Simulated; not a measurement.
**C$_{2}$H$_{7}$BSi: density, localisation and related maps**

The calculation's input:

```
crystal:
  periodic: [false, false, false]
  atoms:
    - {symbol: C, position_ang: [-0.985145, 1.496552, -0.212078]}
    - {symbol: B, position_ang: [0.081227, 0.395945, 0.011253]}
    - {symbol: C, position_ang: [0.376146, -0.653123, 1.048351]}
    - {symbol: Si, position_ang: [0.870154, -1.170922, -0.797926]}
    - {symbol: H, position_ang: [-1.614874, 1.289117, -1.082009]}
    - {symbol: H, position_ang: [-1.617319, 1.684068, 0.659520]}
    - {symbol: H, position_ang: [-0.461181, 2.430547, -0.452482]}
    - {symbol: H, position_ang: [-0.341745, -0.974672, 1.801454]}
    - {symbol: H, position_ang: [1.401955, -0.829740, 1.382345]}
    - {symbol: H, position_ang: [2.284726, -1.602970, -0.720822]}
    - {symbol: H, position_ang: [0.071452, -2.121904, -1.617107]}
basis:
  gaussian: {orbitals: def2-TZVPP}
hamiltonian: {xc: pbe0, dispersion: d4}
output: {orbitals: {seedname: orbitals}}
```

Launched as:

```sh
dft run in.yaml --threads 2 --pin off --events-out ev --progress --plain --max-ram 4352MiB
```

Geometry: PBE0-D4/def2-TZVP.

Computed with an electronic-structure code, RKS PBE0-D4/def2-TZVPP.

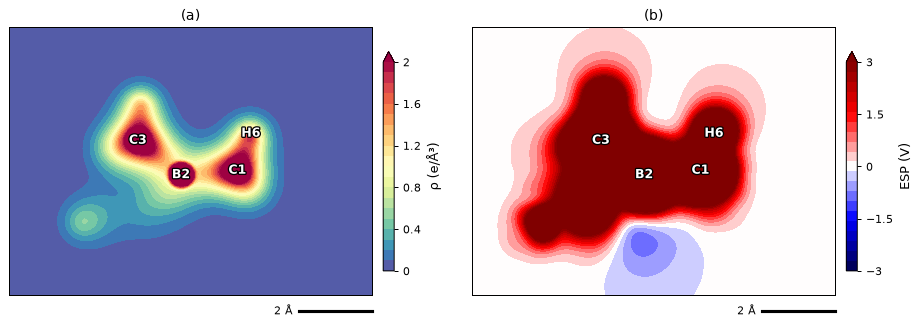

Figure 1. (a) total electron density; (b) molecular electrostatic potential on the plane of atoms C1, B2 and C3.

**Read the bonding off the picture.**

The section cuts through C, B and H sites.
C–B (1.50 Å): ρ is about 1.5 e/Å³ halfway.
C–H (1.09 Å): the density is about 2 e/Å³ at the midpoint.
C–B (1.55 Å): ρ at the midpoint is about 1.5 e/Å³.
In this plane, outside the dense part of the molecule, the potential is most negative (−0.9 V) near C1.

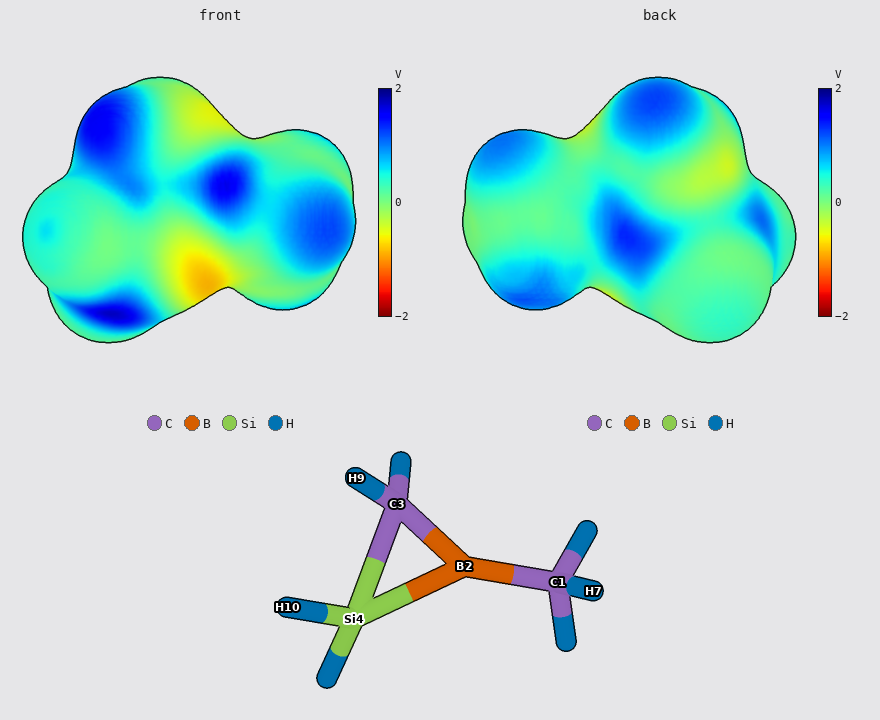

Figure 2. The molecular electrostatic potential painted on the density surface at 0.004 e/bohr³, seen from the front and from behind; red is negative and blue positive. The bare structure is drawn below in the same view.

**Where is the surface potential most negative and most positive?**

The most negative region (about −0.8 V, or −18 kcal/mol for a unit charge) lies over H5, the most positive (about +1.6 V, or +37 kcal/mol for a unit charge) over B2, Si4 and H9.

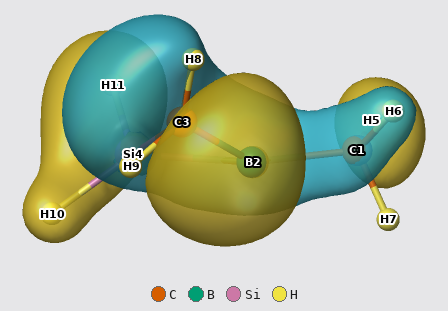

Figure 3. The HOMO−1 at ±0.08 Å⁻³ᐟ² (yellow and cyan are the two phases), seen from one side.

**Describe this orbital and give its energy.**

Its weight (Hirshfeld) is mainly on C3 (about 40 %), B2 (about 20 %), Si4 (about 15 %) and H11 (about 5 %). Its energy is −7.79 eV.

The PBE0-D4/def2-TZVPP single point behind this (11 atoms in its input) took 3.6 s (wall time) on 2 threads of Arm Neoverse V2. The host was shared, and the program was a development build.
